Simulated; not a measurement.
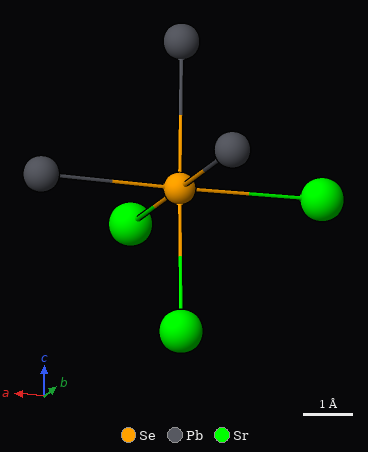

This is the input geometry for a relaxation of solid Se₃₂Pb₂₀Sr₁₂ (a generated structure, set up in P1). A ball-and-stick model of the atoms within 4.2 Å of the atom that moves most (axes of the cell of the calculation), seen from a free direction.

Computed with an electronic-structure code, DFT, PBEsol, PAW, plane waves.

Set-up: plane-wave cutoff 420 eV; k-point mesh 1 × 1 × 1; mesh shifted by (0.25, 0.25, 0.25); no spin polarisation; cell relaxed at fixed shape; force threshold 0.03 eV/Å; at most 80 steps.

```
Se Pb Sr
1.0
    12.27217    0.00000    0.00000
     0.00000   12.27217    0.00000
     0.00000    0.00000   12.27217
Se Pb Sr
32 20 12
Direct
  0.24822 0.99900 0.99966
  0.24756 0.99980 0.49925
  0.24946 0.50055 0.00347
  0.25072 0.49770 0.50114
  0.75255 0.99862 0.99735
  0.74978 0.00216 0.50214
  0.75035 0.49924 0.00076
  0.74797 0.49923 0.50084
  0.00054 0.24992 0.99738
  0.00100 0.24940 0.50006
  0.99848 0.74876 0.99747
  0.00026 0.74782 0.49873
  0.50066 0.24666 0.00027
  0.50156 0.25321 0.50307
  0.49930 0.74949 0.00156
  0.50420 0.75051 0.49692
  0.99627 0.00100 0.25106
  0.99782 0.99876 0.74914
  0.00175 0.49927 0.25113
  0.99940 0.50101 0.74955
  0.50072 0.00092 0.25192
  0.50032 0.99713 0.75091
  0.50205 0.50010 0.24574
  0.50144 0.50312 0.75031
  0.25228 0.25206 0.24972
  0.25145 0.24769 0.75083
  0.24849 0.74927 0.25093
  0.25137 0.75046 0.74856
  0.75027 0.25109 0.25040
  0.75117 0.24981 0.74853
  0.74901 0.74720 0.24946
  0.75282 0.75256 0.75060
  0.00361 0.00168 0.99781
  0.00204 0.00177 0.49963
  0.00140 0.50079 0.99897
  0.99985 0.50094 0.50172
  0.50162 0.00168 0.50098
  0.24986 0.25059 0.99935
  0.24987 0.25173 0.50206
  0.74845 0.24792 0.49853
  0.75043 0.74886 0.49999
  0.24750 0.49869 0.25102
  0.24836 0.50167 0.74973
  0.74848 0.99916 0.24751
  0.75000 0.99982 0.74710
  0.74950 0.50124 0.25055
  0.75046 0.50014 0.74810
  0.99948 0.25188 0.24923
  0.00035 0.75136 0.24908
  0.99901 0.74916 0.75247
  0.49999 0.24972 0.74915
  0.50095 0.75064 0.75199
  0.50092 0.00418 0.99805
  0.50268 0.50004 0.99728
  0.50098 0.50119 0.49795
  0.24878 0.75031 0.99905
  0.25017 0.75018 0.50074
  0.74695 0.25176 0.99920
  0.75064 0.75013 0.00145
  0.24911 0.00095 0.24955
  0.24649 0.99951 0.75046
  0.99879 0.25168 0.74896
  0.50245 0.24992 0.25006
  0.50189 0.75076 0.24920
```

Q: Where does the relaxation end?

A: The atom that moves furthest relative to the cell is Se16 (0.071 Å roughly along [−1 0 1]). By element the largest moves are Se 0.071 Å, Sr 0.065 Å, Pb 0.049 Å. The volume changes by +0.2 %, with a = b = c 12.272 → 12.279 Å (+0.1 %). Some distances before and after: Se16–Pb52 3.131 → 3.069 Å, Se16–Pb41 3.022 → 3.062 Å, Se16–Sr57 3.118 → 3.089 Å, Se16–Pb37 3.083 → 3.058 Å. The space group stays P1 (No. 1). The energy falls by 0.147 eV per cell of the calculation in 3 geometry steps. Largest force component: 0.32 eV/Å at the start, 0.019 eV/Å at the end. Pressure: 0.13 GPa at the start and 0.00 GPa at the end.

The end point in the same view:

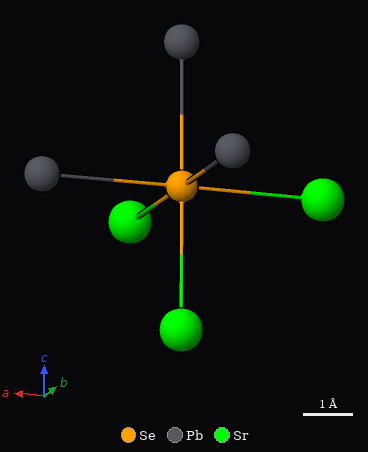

Cost: the run behind this (64 atoms in its input) took 9.5 s of wall time on one NVIDIA GB300 GPU, with 8 threads of Arm Neoverse V2. The command was `dft run in.yaml --threads 8 --pin off --max-ram 118750MiB --runs-dir r --events-out ev --progress --plain --backend cuda --devices 0,`. The host was shared, and the program was a development build.
